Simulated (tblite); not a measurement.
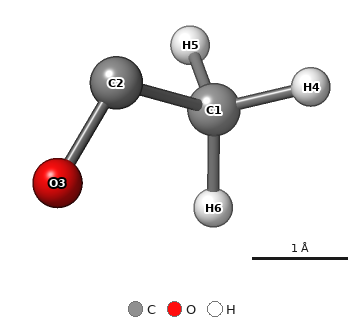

Figure 1. The input geometry (ball-and-stick view, seen at a tilt; atoms are numbered from 1 in the order of the input). Bond lengths as drawn: C–C 1.64 Å, C–H 1.10 Å and C–O 1.27 Å.

Run report: C2H3O (charge −1), frequency calculation

System: C2H3O (acetyl anion), charge −1, SMILES C[C-]=O.
Method: GFN2-xTB harmonic vibrations, gas phase (tblite 0.8.0).

What the program printed
```
mode    cm-1     km/mol
  1     112.2      2.05
  2     457.3      2.53
  3     636.8    141.27
  4     759.7      1.74
  5     937.7     93.60
  6    1302.8     15.59
  7    1506.2    104.24
  8    1518.9      3.50
  9    1531.7    138.08
 10    2810.2    228.34
 11    2893.7    214.03
 12    2907.0    123.64
ZPE 103.921  H(298)-E 117.177  G(298)-E 37.976 kJ/mol  S 265.64 J/(mol K)
```

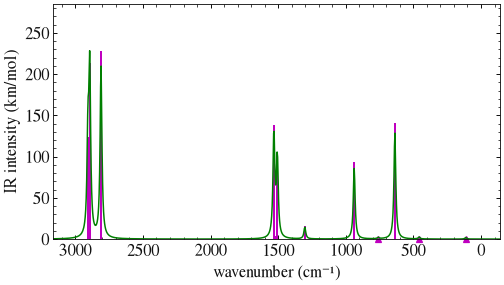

Figure 2. Harmonic infrared spectrum, unscaled: sticks (degenerate modes added up, dark ones marked on the axis) with a Lorentzian envelope of 16 cm⁻¹ full width, scaled to the tallest stick. 12 modes from 112 to 2907 cm⁻¹, none imaginary. The strongest line is at 2810 cm⁻¹ (228 km/mol). All modes, in cm⁻¹ (km/mol): 112 (2.0), 457 (2.5), 637 (141), 760 (1.7), 938 (94), 1303 (15.6), 1506 (104), 1519 (3.5), 1532 (138), 2810 (228), 2894 (214), 2907 (124).

This output came from the following input.

The input
```
{"job": {"kind": "ir", "xc": "GFN2-xTB", "basis": "xTB"}, "charge": -1, "multiplicity": 1}
C     -0.459905     0.033501     0.031563
C      1.023480    -0.630835     0.223158
O      1.917053     0.094192    -0.304395
H     -0.892935     0.215431     1.022735
H     -1.105828    -0.687797    -0.483720
H     -0.475619     0.979488    -0.532491
```

The first line tells a small driver script what to run in tblite; the rest is the geometry in Å.

Launched with:
```bash
OMP_NUM_THREADS=1 python <driver script> task.json out
```

Key numbers

| quantity | value |
| --- | --- |
| outcome | converged |
| total energy | −270.8779 eV |
| zero-point energy | 24.8380 kcal/mol |
| hardware | 1 CPU thread, shared host |
| peak memory | 0.19 GiB |

The GFN2-xTB harmonic vibrations run behind this (6 atoms in its input) took 0.09 s (wall time) on one thread of Intel Xeon Platinum 8488C. The machine was shared with other jobs, which can slow a run.
